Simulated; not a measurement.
# Emission and its phonon sideband

A model of a colour centre with displaced harmonic modes; the modes are chosen for illustration and stand for no material. The left panel shows six vibrations and how strongly an electronic transition excites each, the right one the spectrum that follows at 600 K. The transition without any vibration lies at 2.775 eV (dashed).

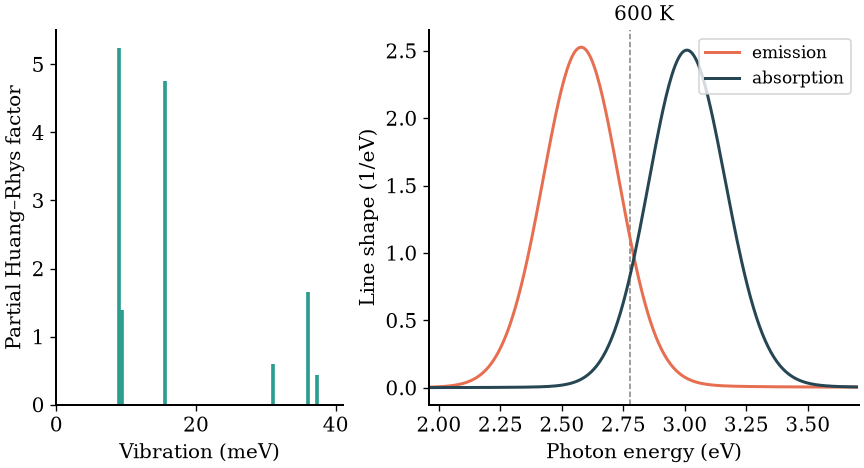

The Huang–Rhys factors add up to 14.06, the mean number of quanta that the transition leaves behind at low temperature. The mode at 15.5 meV carries the largest part of the relaxation energy, which is 0.23 eV in all. At absolute zero the zero-phonon line has a share exp(−14.06) = 7.8 × 10⁻⁷ of the line shape, before the factor of the photon energy that emission and absorption add, so the spectrum is all sideband. Emission peaks at 2.576 eV and absorption at 3.008 eV, on either side of the zero-phonon line.

Values given without a source come from calculations.

The run (sum-sidebands (post-processing)) took 1 s on 1 thread of Arm Neoverse N1, shared host.
